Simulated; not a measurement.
A series of calculations on C₂H₇B

Part 1: Relaxation

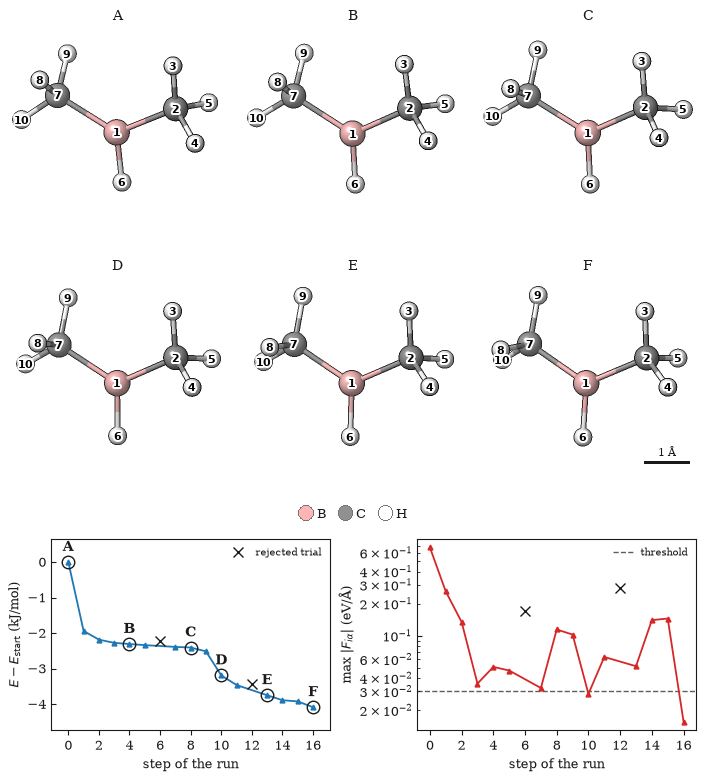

Frames of a relaxation of C₂H₇B, marked on the history of the run. The picture is a ball-and-stick view, seen at a tilt.

The run was meant to prepare an end point of a later path (reaction) calculation, from a guessed geometry; whether the relaxed structure still is that end point isn't judged here.

These are results of an electronic-structure code, RKS PBE0/def2-SVP, not measurements. Set-up: no spin polarisation; force threshold 0.03 eV/Å; at most 50 steps.

Describe the path.

Answer. The largest move after the best rigid fit is that of H8, 0.50 Å. Largest moves by element: H 0.50 Å, B 0.08 Å, C 0.07 Å. Near-neighbour distances that change, for instance: B1–H6 1.199 → 1.218 Å, B1–C2 1.579 → 1.564 Å, C7–H9 1.106 → 1.101 Å. Among the angles between lasting bonds that change: B1–C7–H8 110.7° → 104.3°, B1–C7–H9 109.8° → 115.2°, C2–B1–H6 112.9° → 117.8°. Among other motions, groups turn about B1–C7 by about 40°. Over 14 accepted moves (16 points after the start) the energy falls by 4.09 kJ/mol. The largest force component goes from 0.67 to 0.016 eV/Å. The line search rejected the trial steps at points 6, 12 of the run, counted from 0. The forces were under the threshold at step 10 (counted from 0), but the run went on from there. Cost: 20 s on 1 thread of Intel(R) Xeon(R) 6975P-C (Granite Rapids), on a shared host, peak memory 0.17 GiB. From step 0 to 4: H3 moves most (0.12 Å), energy −2.31 kJ/mol. From step 4 to 8: H3 moves most (0.16 Å), energy −0.10 kJ/mol. From step 8 to 10: H6 moves most (0.15 Å), energy −0.79 kJ/mol. From step 10 to 13: H8 moves most (0.13 Å), energy −0.56 kJ/mol. From step 13 to 16: H atoms move most (0.13 Å), energy −0.34 kJ/mol.

```tsv
step	E − E(0), kJ/mol	largest force component, eV/Å	note
0	0.00	0.6728	
1	-1.94	0.2600	
2	-2.19	0.1345	
3	-2.28	0.0355	
4	-2.31	0.0510	
5	-2.34	0.0472	
6	-2.21	0.1715	rejected
7	-2.39	0.0323	
8	-2.41	0.1144	
9	-2.52	0.1025	
10	-3.19	0.0285	
11	-3.46	0.0632	
12	-3.44	0.2791	rejected
13	-3.75	0.0517	
14	-3.89	0.1400	
15	-3.92	0.1450	
16	-4.09	0.0156
```

Part 2: Relaxation

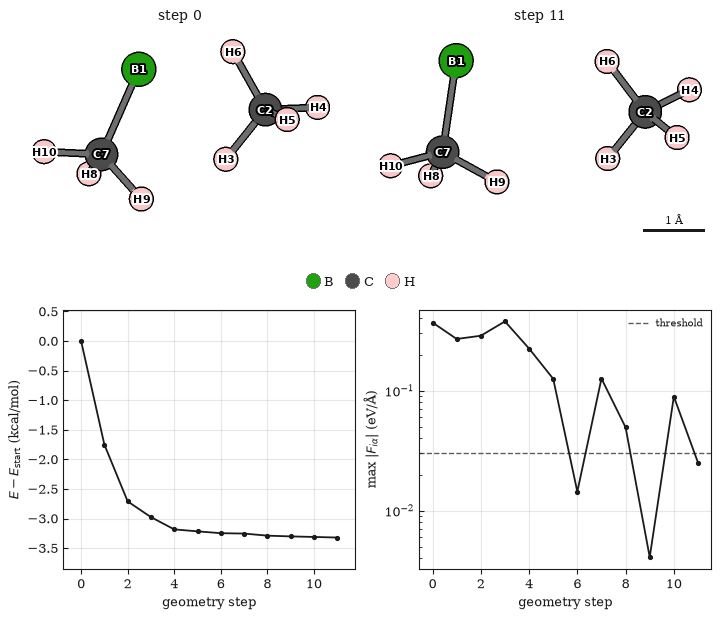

First and last geometry of a relaxation of C2H7B, with the history of the run. Style: ball-and-stick. Shown at a tilt.

The run was meant to prepare an end point of a later path (reaction) calculation, from a guessed geometry; whether the relaxed structure still is that end point isn't judged here.

All numbers below come from RKS PBE0/def2-SVP. (no spin polarisation; force threshold 0.03 eV/Å; at most 50 steps)

Question: Read the history and describe the run.

Answer: It converged. Over 11 geometry steps the energy falls by 3.32 kcal/mol. The largest force component goes from 0.37 to 0.025 eV/Å. The forces were under the threshold at step 6 (counted from 0), but the run went on from there. B1 moves most after the best rigid fit: 0.72 Å. By element the largest moves are B 0.72 Å, H 0.66 Å, C 0.36 Å. Among the contacts that change: B1–C7 1.547 → 1.537 Å, C2–H4 1.105 → 1.099 Å, C7–H10 1.109 → 1.105 Å. Among the angles between lasting bonds that change: B1–C7–H10 106.0° → 110.1°, B1–C7–H8 113.6° → 109.5°.

Limits of the set-up: the start holds two separate molecules, 2.4 Å apart at their closest, whose relative position is a soft coordinate and is computed without a dispersion correction.

Part 3: Path

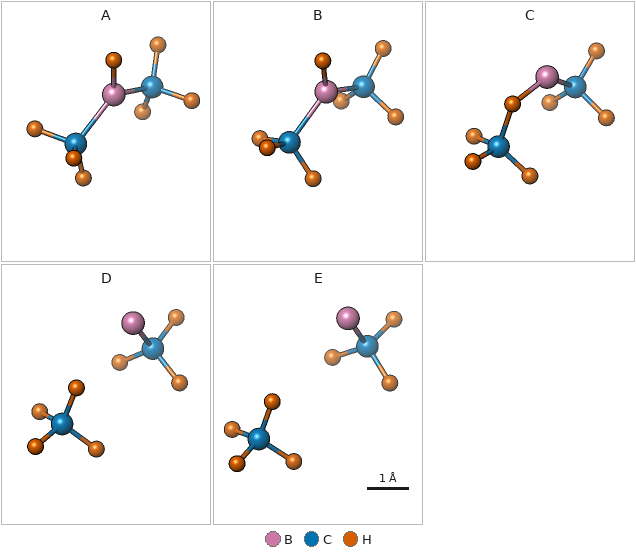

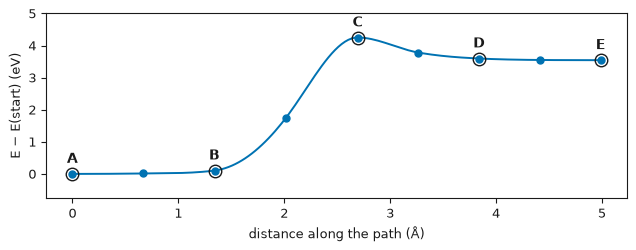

A nudged-elastic-band calculation for C2H7B. Images are numbered from 0 (start) to 8 (end). Frames A to E are images 0, 2, 4, 6, 8. A ball-and-stick model, seen from a free direction.

All numbers below come from an electronic-structure code, RKS PBE0/def2-SVP. Settings: 7 movable images; climbing image; force threshold 0.05 eV/Å; iteration limit 60; starting path through a guess of the saddle point.

Describe the mechanism and the energy profile.

Forward barrier 4.25 eV, backward barrier 0.71 eV, with image 4 at the top; the reaction energy is +3.55 eV. Breaking: B–C (1.56 → 3.76 Å), B–H (1.22 → 2.95 Å). Forming: C–H (2.39 → 1.10 Å). The band converged in 16 iterations. The largest component of the band force went from 6 to 0.033 eV/Å. The climbing image converged on the top of the path. Its vibrational analysis gives one imaginary mode (1017i cm⁻¹), as a transition state must have.

Cost: 2.2 min on 1 thread of Intel(R) Xeon(R) 6975P-C (Granite Rapids) (shared host), peak memory 0.17 GiB.
